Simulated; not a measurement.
Cl$_{2}$GaHO···H$_{2}$

```xyz
7

Ga   -0.3102   -0.7183    0.0262
H     1.4753    1.0441   -0.8384
Cl   -0.6800   -1.4439   -1.9227
Cl    1.2773   -1.5257    1.1888
H     0.8605    1.4724   -0.7944
O    -1.4199    0.4713    0.7163
H    -1.2030    0.6999    1.6241
```

The product side of a reaction path; geometry: PBE0-D4/def2-TZVP.

All numbers below come from an electronic-structure code, RKS PBE0-D4/def2-TZVPP.

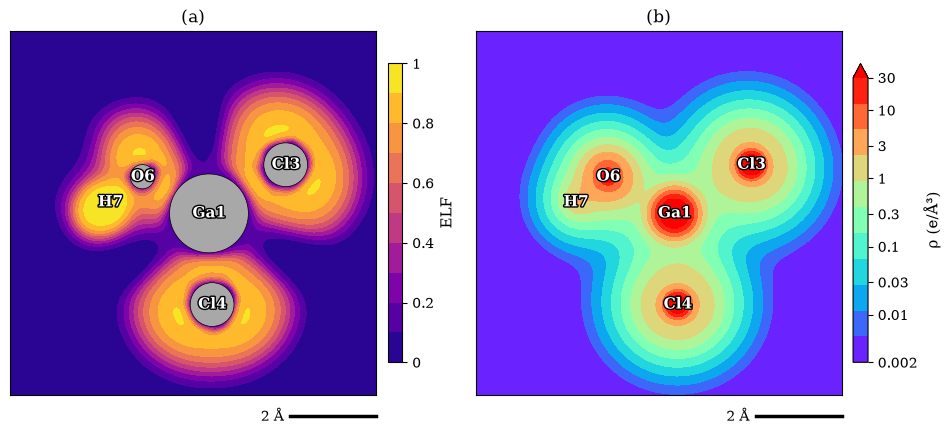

Figure 1. (a) electron localisation function; (b) total electron density on the plane of atoms Cl3, Ga1 and O6. Grey discs cover the atomic cores in the ELF map.

Question: Describe what can be read from this map.

Answer: The section cuts through Ga, Cl, O and H sites.
Ga–O (1.77 Å): the density is about 0.97 e/Å³ at the midpoint; the ELF peaks at about 0.85 in the valence shell of O, 0.6 Å from its nucleus, and is about 0.25 at the midpoint.
Ga–Cl (2.11 Å): ρ is about 0.77 e/Å³ halfway; the ELF peaks at about 0.80 in the valence shell of Cl, 0.9 Å from its nucleus, and is about 0.60 at the midpoint.
O–H (0.96 Å): ρ is about 3.8 e/Å³ halfway; the ELF climbs to about 1 towards the hydrogen, as it does in any bond to H: an ordinary covalent bond to hydrogen.
The ELF also peaks beside Cl4, Cl3 and O6, away from the bonds: lone-pair regions.

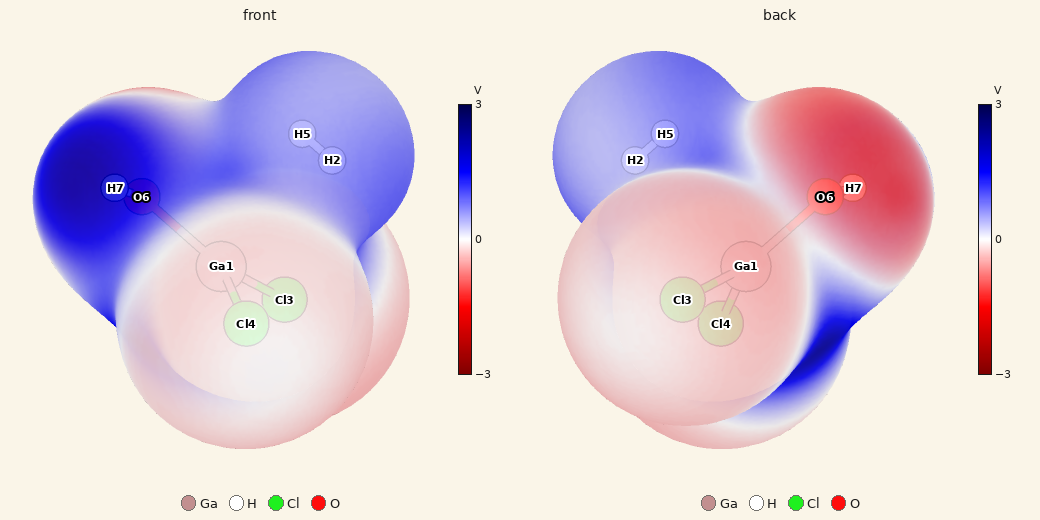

Figure 2. The molecular electrostatic potential painted on the density surface at 0.001 e/bohr³, seen from the front and from behind; the colour scale runs from red (negative) to blue (positive).

Question: Which sites attract a positive test charge, and which a negative one?

Answer: A positive charge is drawn to the negative regions and a negative charge to the positive ones. The most negative region (about −1.1 V) lies over O6, the most positive (about +2.1 V) over Ga1 and H7. O6 is a likely acceptor of a hydrogen bond.

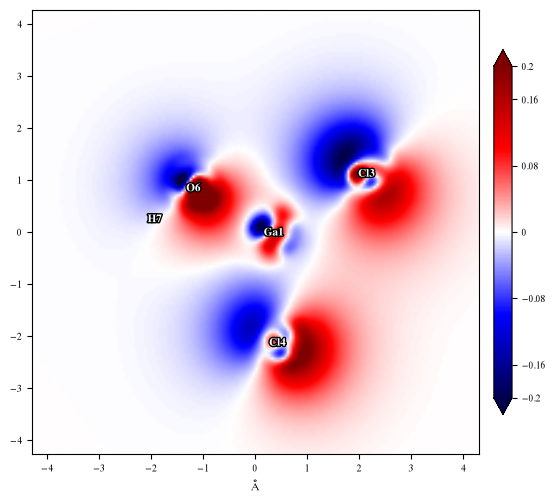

Figure 3. The HOMO−1 on the plane of atoms Cl3, Ga1 and O6 (values in Å⁻³ᐟ²; the overall sign is arbitrary).

Question: Describe this orbital and give its energy.

Answer: Its weight (Hirshfeld) is mainly on O6 (about 50 %), Cl3 (about 30 %), Cl4 (about 10 %) and Ga1 (about 5 %); largely a combination of lone pairs on O6, Cl3 and Cl4. Its energy is −9.45 eV.

The PBE0-D4/def2-TZVPP run behind this (7 atoms in its input) took 2.1 s of wall time on 4 threads of Arm Neoverse V2. The command was `dft run in.yaml --threads 4 --pin off --events-out ev --progress --plain --max-ram 9574MiB`. The host was shared, and the program was a development build.
